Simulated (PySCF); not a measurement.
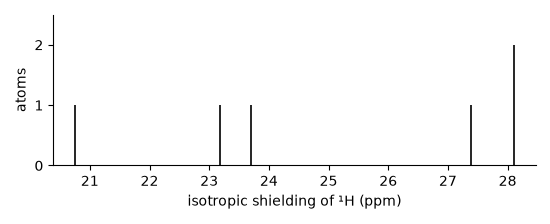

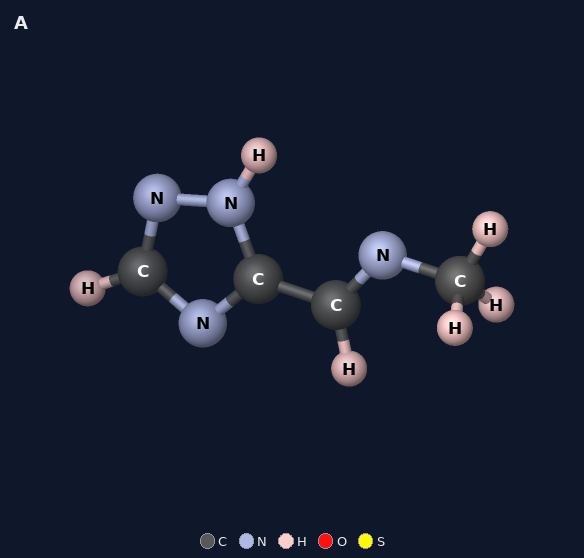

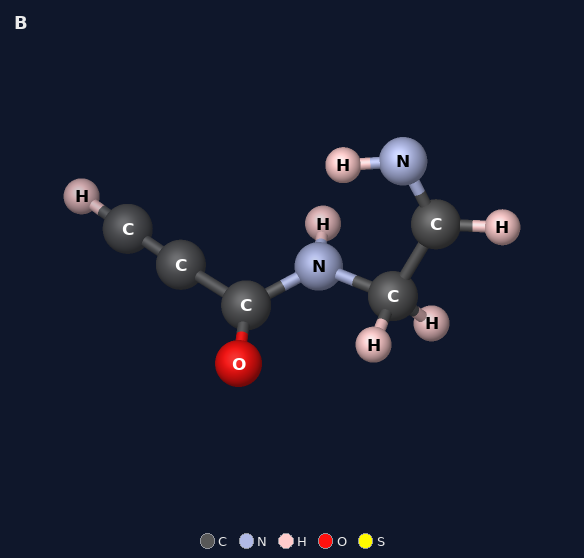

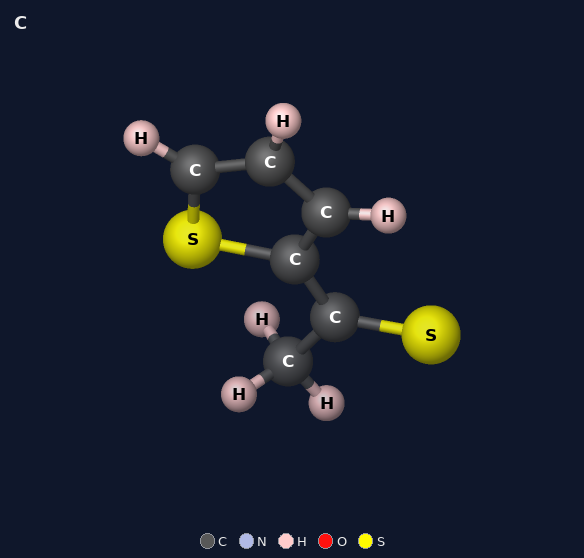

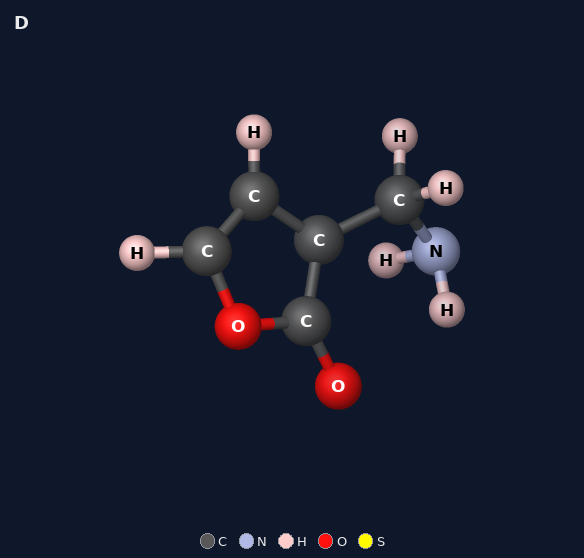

The sticks are computed shieldings of one of the molecules, for one fixed geometry (GFN2-xTB) without averaging over rotations. Low shielding means a high chemical shift. Method: GIAO PBE0/pcSseg-1 NMR shielding, non-relativistic, gas phase (PySCF 2.14.0).

> Which molecule gives this pattern?

A, `C/N=C/c1ncn[nH]1`. Its 6 H atoms give lines at 20.75, 23.18, 23.69, 27.39, 28.10 (2 atoms) ppm.

Run times: 4 timed runs behind this (PBE0/pcSseg-1 NMR shielding; inputs of 14 atoms) needed 16 to 23 s of wall time each, on one thread of various AMD EPYC and Arm Neoverse processors. The hosts were shared with other jobs, which can slow a run.
